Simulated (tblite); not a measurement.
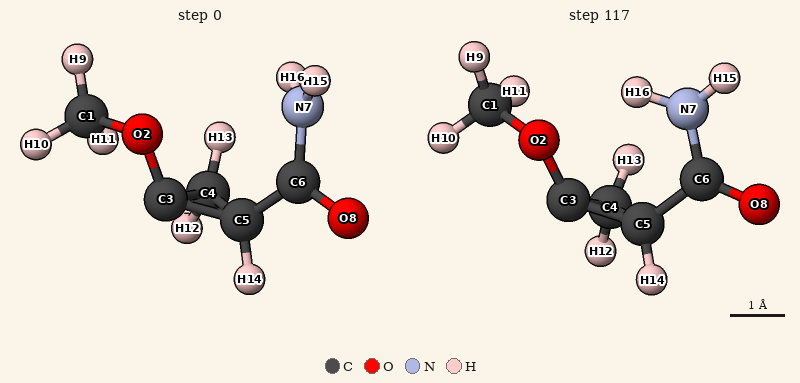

The structure of C₅H₈NO₂ (multiplicity 2) before (left) and after (right) a relaxation, at one scale.

The picture is a ball-and-stick view, seen at a tilt.

All numbers below come from GFN2-xTB geometry optimisation, gas phase in tblite 0.8.0. 

**Summarise the run.**

The energy falls by 38.4 kcal/mol in 117 geometry steps. The atom that moves furthest after the best rigid fit is H16 (1.34 Å). Largest moves by element: H 1.34 Å, O 0.46 Å, N 0.30 Å, C 0.27 Å. Some distances before and after: C3–C4 1.544 → 1.470 Å, C6–O8 1.285 → 1.212 Å, C6–N7 1.427 → 1.356 Å, C5–C6 1.450 → 1.502 Å. Among the angles between lasting bonds that change: O2–C3–C4 110.9° → 128.0°, C5–C6–N7 125.6° → 115.4°, C1–O2–C3 105.7° → 115.3°. Among other motions, torsion angles change about C6–N7 by about 50°, C5–C6 by about 20°. Cost: 0.68 s on 1 thread of Arm Neoverse V1 (shared host).
